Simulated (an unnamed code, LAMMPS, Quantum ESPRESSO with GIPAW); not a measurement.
# Si2Al4B6Ca2Na4O23: 11B MQMAS, from peak positions to sites

The model is an aluminoborosilicate glass of 41 atoms, Si2Al4B6Ca2Na4O23, relaxed by DFT; shifts by GIPAW (PBE, against BF3·OEt2), field gradients by PAW. The triple-quantum MAS spectrum is simulated at 20 T (273.3 MHz, spin 3/2), sheared, with both axes in ppm so that δ_F1 = δ_iso − (10/17) δ_QIS and the centre of gravity δ_F2 = δ_iso + δ_QIS.

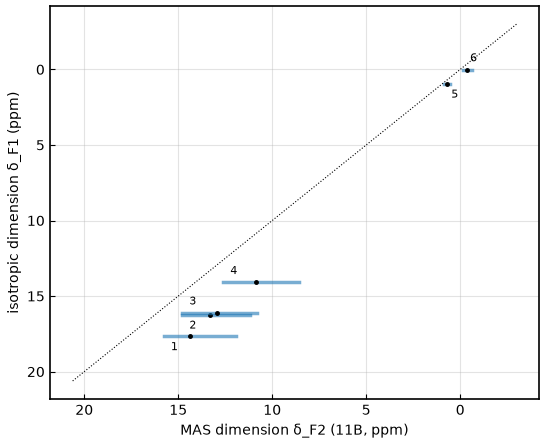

Each bar is the ridge of one atom, or of like atoms, drawn over its width; the dot is its centre of gravity, and the dotted line is δ_F1 = δ_F2.

```
ridge  atoms  δ_F1 (ppm)  δ_F2 (ppm)
    1      1       17.65       14.40
    2      1       16.22       13.32
    3      1       16.11       12.94
    4      1       14.09       10.84
    5      1        0.94        0.70
    6      1        0.01       -0.36
```

Q: What are the isotropic shift and the quadrupolar product behind each ridge?

δ_iso = (17 δ_F1 + 10 δ_F2) / 27 and δ_QIS = (17/27)(δ_F2 − δ_F1) = −25000 (P_Q/ν0)² ppm, with P_Q = |C_Q| (1 + η²/3)^½.

```
ridge  δ_iso (ppm)  P_Q (MHz)  surroundings in the model  mean bond (Å)  bridge angle (°)
    1         16.4       2.47                       B[3]          1.381               131
    2         15.1       2.34                       B[3]          1.384               150
    3         14.9       2.44                       B[3]          1.392               154
    4         12.9       2.47                       B[3]          1.374               147
    5          0.9       0.67                       B[4]          1.493               129
    6         -0.1       0.84                       B[4]          1.483               131
```

The last columns come from the model and can't be read from the spectrum alone. By surroundings the 11B shifts are B[3]: 12.9 to 16.4; B[4]: -0.1 to 0.9 ppm. The shares of structural units belong to this one small cell, cooled at 50 K/ps, and are not those of a real glass; strain and the lack of motion tend to raise C_Q of tetrahedral and modifier sites. The response used a single k-point, (¼, ¼, ¼). In tests on three oxide cells of about 25 atoms that left errors of 1 to 3.5 ppm on Si and Al, under 1 ppm on B, Li and H and 5 to 12 ppm on O (r.m.s., against a shifted 2×2×2 mesh); other nuclei were not tested. Spans missed by up to 10 ppm on Si and Al and by tens of ppm on O, so none are given for anions. The reference line of 11B has a scatter of 0.19 ppm.

Wall times in the study that this comes from, which may hold more runs than are used here (PBE, Na4Ca2Al4Si2B6O23, 41 atoms), on shared hosts:

| program | run | k-mesh | cutoff | hardware | wall time |
| --- | --- | --- | --- | --- | --- |
| unnamed code | SCF and fields at the nuclei | 2×2×2 | 420 eV | 4 threads of Arm Neoverse V2 | 23 s |

Each time is that of one step. Some steps read the files of earlier runs, which need not all be listed here.

[Logs are printed without paths, hosts, clocks, repeated set-up lines and the standing remarks that a program may print on its own settings, such as how far it seeks lower states.]

[Hosts, paths, dates, database ids (printed as entryN), source tags and the programs' standing remarks are cut or masked in the printed files.]

[Where a shifted k mesh is named, it is that of the shielding runs; field gradients and relaxations by the unnamed code can have run on the unshifted mesh.]

[This study's Quantum ESPRESSO runs used a patched development version (8.0dev).]
